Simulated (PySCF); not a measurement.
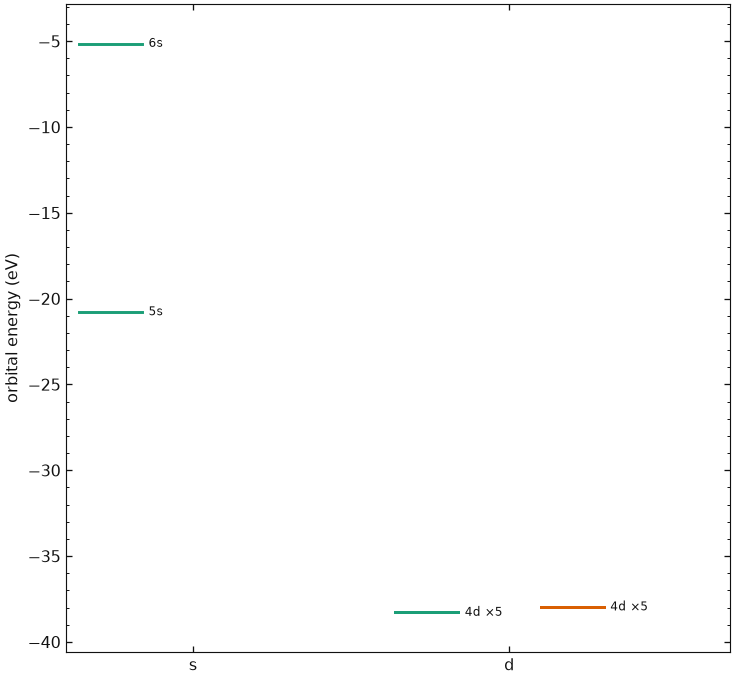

Orbital energies of the mean field, from the top down to −38.3 eV, by angular momentum, α spin at the left of each column and β at the right; ×n counts the orbitals under one label. Empty levels that the record names by l alone aren't drawn. The highest filled orbital is 6s α at −5.15 eV, the lowest empty one s β at −10.4 eV.

**In⁺: atomic calculation**

System: In⁺, configuration 1s2 2s2 2p6 3s2 3p6 3d10 4s2 4p6 4d10 5s1 6s1, multiplicity 3.
Method: unrestricted HF, ANO-RCC-VTZP, spin-free X2C-1e, Gaussian nucleus (PySCF).

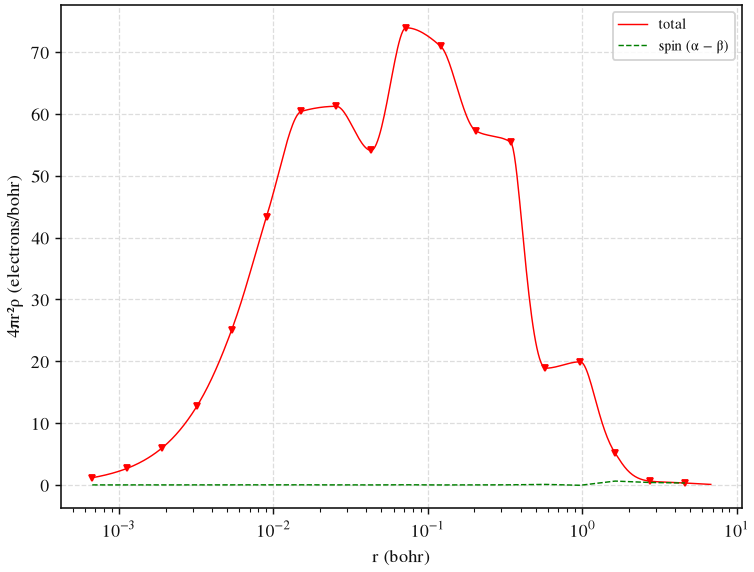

Spherically averaged radial density 4πr²ρ of the mean field and its spin part; markers are the stored points, which are sparse, and the line is a monotone interpolation between them. The largest stored value is 73.9 electrons/bohr at r = 0.072 bohr. Root-mean-square radii of the shells: 3p 0.372, 4s 0.907, 4p 0.991, 4d 1.26, 5s 2.58, 6s 4.87 bohr.

Input and output of the run follow.

**Input**
```python
from pyscf import gto, scf, dft, mp, cc
import basis_set_exchange as bse
mol = gto.M(atom="In 0 0 0", charge=1, spin=2, symmetry="D2h",
            basis=gto.basis.parse(bse.get_basis("ANO-RCC-VTZP", elements=["In"], fmt="nwchem")),
            nucmod="G")
mf = scf.UHF(mol).sfx2c1e()
mf.irrep_nelec = {'Ag': (10, 8), 'B1g': (2, 2), 'B2g': (2, 2), 'B3g': (2, 2), 'B1u': (3, 3), 'B2u': (3, 3), 'B3u': (3, 3)}
mf.kernel()
```

The script is an equivalent of what the driver set up; the driver started from orbitals of its own, so the log can be shorter than this script's would be, and it computed the properties (radii, ⟨L²⟩, response) afterwards. It held the occupations shell by shell, which the script's counts by irreducible representation don't always enforce.

**Output (extracts)**
```
damping factor = 0
level_shift factor = 0
DIIS = <class 'pyscf.scf.diis.CDIIS'>
diis_start_cycle = 1
diis_space = 10
diis_damp = 0
SCF conv_tol = 1e-09
SCF conv_tol_grad = None
number electrons alpha = 25  beta = 23
cycle= 1 E= -5877.42777733688  delta_E= -9.09e-12  |g|= 1.93e-06  |ddm|= 2.03e-06
converged SCF energy = -5877.42777733688  <S^2> = 2.000981  2S+1 = 3.0006539
```

**Key numbers**

- outcome: converged
- total energy: −5877.4278 hartree
- ⟨S²⟩: 2.001
- SCF iterations: 1
- hardware: 1 CPU thread, shared host
- CPU time: 2.2 s (integrals apart)

**Remarks**

The driver held the occupations shell by shell, and empty p levels lie below the filled 6s. Radii and densities are those of the two-component orbitals, without the picture-change correction, so the innermost s shells come out slightly too small (about 1 % for 1s near Z = 40, more for heavier atoms). This is not the ground configuration of the species. Limits: unstable response matrix: no polarizability.
